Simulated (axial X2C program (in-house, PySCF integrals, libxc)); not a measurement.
**TeTi: relativistic diatomic calculation**

- system: TeTi, single determinant with Ω = 1.
- method: BHandHLYP, two-component X2C with atomic mean-field Coulomb and Gaunt terms, Te dyall-cv3z, Ti dyall-cv3z (cores contracted) (axial X2C program (in-house, PySCF integrals, libxc))

**The input**
```
{"zs": [52, 22], "q": 0, "bas": ["dyall-cv3z", "dyall-cv3z"], "levels": ["PBE0", "HF", "BHandHLYP"], "cc": true, "r0": 2.45, "thr": -1.0, "nmax": 90, "npts": 10, "nst": 2, "ntry": 6}
```

The line is the task of a batch: nuclear charges, charge, bases, the levels to run, a first guess of the distance and further settings. This report covers BHandHLYP with spin-orbit coupling. The log is that of the reference distance 2.441 Å.

The run was one of a batch that the task file lists, launched with:
```bash
python <driver script> task.json out
```

**Log**
```
two-component X2C + atomic mean field  BHandHLYP
basis functions 240  fitting functions 1283  grid points 5804
iter        total energy     max residual
   1      -7644.553793577     1.15e-01
   2      -7644.556716628     1.54e-02
   3      -7644.558608247     8.73e-02
   4      -7644.560325665     1.04e-02
   5      -7644.560684304     6.82e-03
   6      -7644.560879915     8.05e-03
   7      -7644.560912586     1.79e-03
   8      -7644.560920895     8.67e-04
   9      -7644.560922985     8.66e-04
  10      -7644.560923894     2.01e-04
  11      -7644.560924244     1.65e-04
  12      -7644.560924365     1.25e-04
  13      -7644.560924400     2.42e-05
  14      -7644.560924427     5.00e-05
  15      -7644.560924437     4.53e-05
  16      -7644.560924441     1.22e-05
converged
one-electron -10981.43327194  Coulomb 3313.12535944  exact exchange -108.06676306  xc functional -111.95385893  nuclear repulsion 248.00439545  atomic mean-field constant -4.23678541
```

**The points of the curve**

| R (Å) | E (hartree) | dipole (D; origin at the first atom, positive when the second is positive) | highest filled (eV) | lowest empty (eV) |
| --- | --- | --- | --- | --- |
| 2.295 | −7644.552222 | 6.70 | −6.40 | −2.11 |
| 2.368 | −7644.558459 | 7.03 | −6.28 | −2.21 |
| 2.441 | −7644.560924 | 7.32 | −6.14 | −2.30 |
| 2.526 | −7644.560304 | 7.58 | −6.01 | −2.40 |
| 2.612 | −7644.557042 | 7.72 | −5.92 | −2.48 |

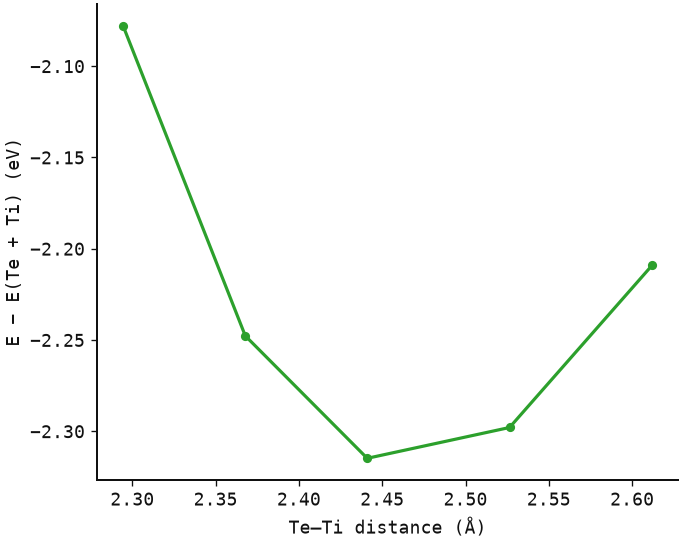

**Figure 1.** Energy at 5 bond lengths, for one set of occupations held fixed; the line joins the points. A polynomial of degree 3 through 5 points gives rₑ = 2.466 Å, ωₑ = 313.9 cm⁻¹ and Bₑ = 0.07913 cm⁻¹. The minimum lies 2.32 eV below Te + Ti, each computed as one determinant at the same level.

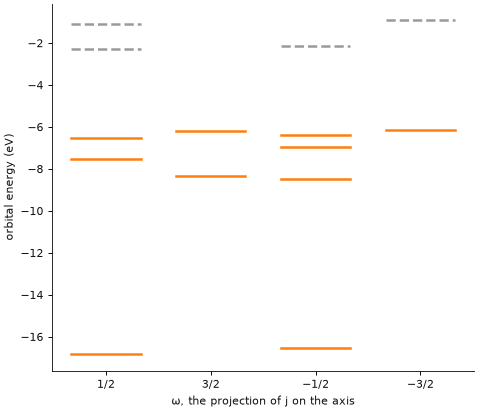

**Figure 2.** Orbital energies near the frontier at 2.44 Å, filled (solid) and empty (dashed). The highest filled spinor (−3/2; 62 % Te p, 23 % Ti d) lies at −6.14 eV, the lowest empty one (1/2; 56 % Ti s, 34 % Ti p) at −2.30 eV.

**Results in brief**

| quantity | value |
| --- | --- |
| outcome | converged |
| bond length rₑ | 2.466 Å |
| ωₑ | 313.9 cm⁻¹ |
| energy at the minimum | −7644.56108 hartree |
| depth below the fragments | 2.32 eV |
| hardware | 1 thread of Arm Neoverse V1, 24 GiB of memory available, shared host |
| wall time | 21 s |
| peak memory | 0.72 GiB |

**Notes**

Limits: 5 of the 10 points asked for were kept.
